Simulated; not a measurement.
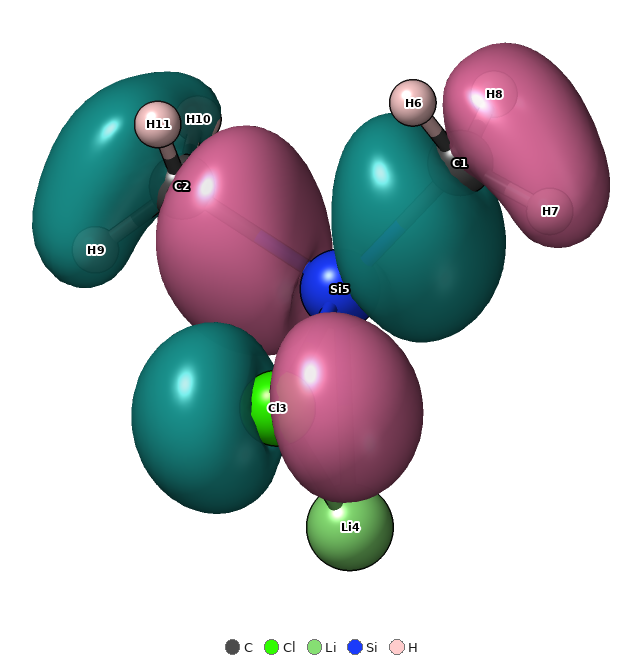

*C$_{2}$H$_{6}$ClLiSi. The HOMO−1 at ±0.1 Å⁻³ᐟ² (teal and pink are the two phases), seen at a tilt.*

Geometry: B3LYP-D3(BJ)/def2-SVP.

The calculation used isolated molecule in a Gaussian basis; Kohn-Sham density functional theory, functional PBE0.

The calculation's input:

```
crystal:
  periodic: [false, false, false]
  atoms:
    - {symbol: C, position_ang: [1.011339, 2.163803, -0.999341]}
    - {symbol: C, position_ang: [1.455943, -0.719678, -0.360246]}
    - {symbol: Cl, position_ang: [-1.671638, 0.310057, -0.517832]}
    - {symbol: Li, position_ang: [-1.476533, 0.811533, 1.608931]}
    - {symbol: Si, position_ang: [0.524182, 0.822892, 0.268690]}
    - {symbol: H, position_ang: [0.951373, 1.795253, -2.036917]}
    - {symbol: H, position_ang: [0.385286, 3.065056, -0.907449]}
    - {symbol: H, position_ang: [2.057166, 2.465748, -0.808064]}
    - {symbol: H, position_ang: [1.111021, -1.640444, 0.135594]}
    - {symbol: H, position_ang: [2.530058, -0.600846, -0.128591]}
    - {symbol: H, position_ang: [1.358591, -0.847200, -1.451233]}
basis:
  gaussian:
    orbitals: def2-TZVPD
total_charge: 0
hamiltonian:
  xc: {name: PBE0}
output: {forces: true, orbitals: {seedname: orbitals}}
```

Run with:

```sh
dft run input.yaml --threads 2 --pin off --max-ram 4350MiB --events-out events.jsonl --progress --plain --runs-dir runs
```

What is the character of this orbital?

By Hirshfeld shares it lies mainly on Cl3 (about 25 %), C1 (about 20 %), C2 (about 20 %) and Si5 (about 20 %). Its energy is −7.82 eV.

Timing: the run behind this (11 atoms in its input) took 9.3 s on 2 threads of Arm Neoverse V1. The host was shared, so the time is rough. The program was a development build.
